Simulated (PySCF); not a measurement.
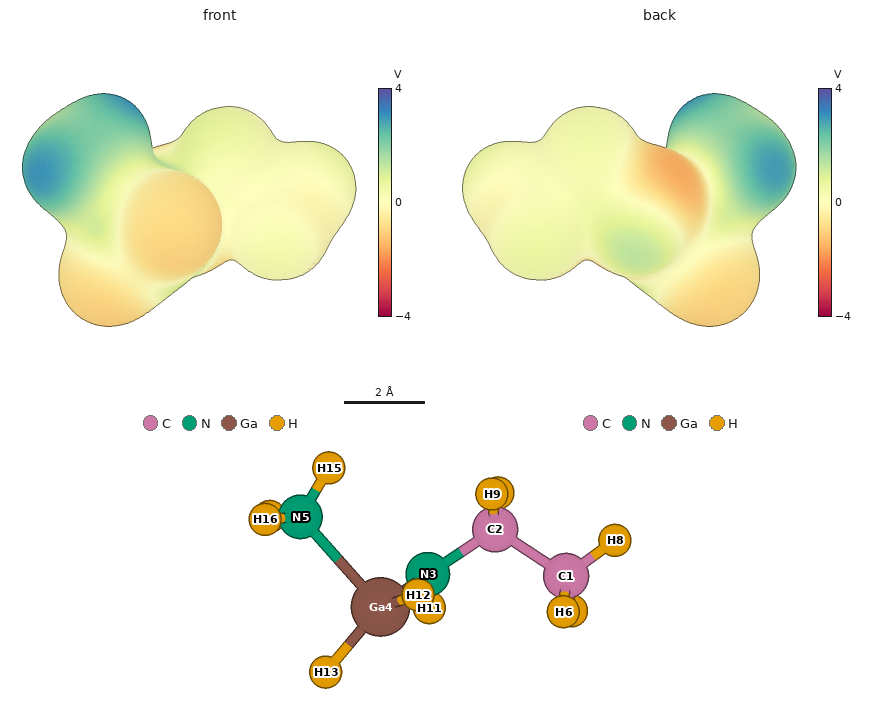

The picture shows: C$_{2}$H$_{11}$GaN$_{2}$ (SMILES CC[NH][GaH2-][NH3+]). The electrostatic potential painted on the density surface at 0.004 e/bohr³, seen from the front and from behind; the colour scale runs from red (negative) to blue (positive). The bare structure is drawn below in the same view.

Geometry: GFN2-xTB.

Computed with B3LYP/def2-SVPD, SCF density, gas phase in PySCF 2.14.0.

```xyz
16

C    -2.4763   -0.1722    0.2713
C    -1.1724   -0.1383    1.0673
N    -0.0743   -0.8228    0.3974
Ga    1.0124    0.0182   -0.8271
N     2.5996    0.5920    0.5451
H    -2.3060    0.2701   -0.7119
H    -2.8096   -1.1997    0.1334
H    -3.2572    0.3849    0.7846
H    -0.8726    0.9078    1.2065
H    -1.3413   -0.5778    2.0616
H    -0.3234   -1.7974    0.2542
H     0.6544    1.4470   -1.2973
H     1.8283   -0.9034   -1.7570
H     2.9623   -0.2620    0.9661
H     2.1918    1.1543    1.2902
H     3.3766    1.1082    0.1392
```

### Which sites attract a positive test charge, and which a negative one?

A positive charge is drawn to the negative regions and a negative charge to the positive ones. The most negative region (about −1.5 V, or −35 kcal/mol for a unit charge) lies over N3, the most positive (about +3.0 V, or +69 kcal/mol for a unit charge) over H15 and H16. N3 is a likely acceptor of a hydrogen bond.

### What dipole moment does the calculation give?

Its dipole moment is 4.00 D.

Cost: the TDDFT B3LYP/def2-SVPD run behind this (16 atoms in its input) needed 61 s on one thread of Arm Neoverse N1, with a peak memory of 0.78 GiB. The host was shared with other jobs.
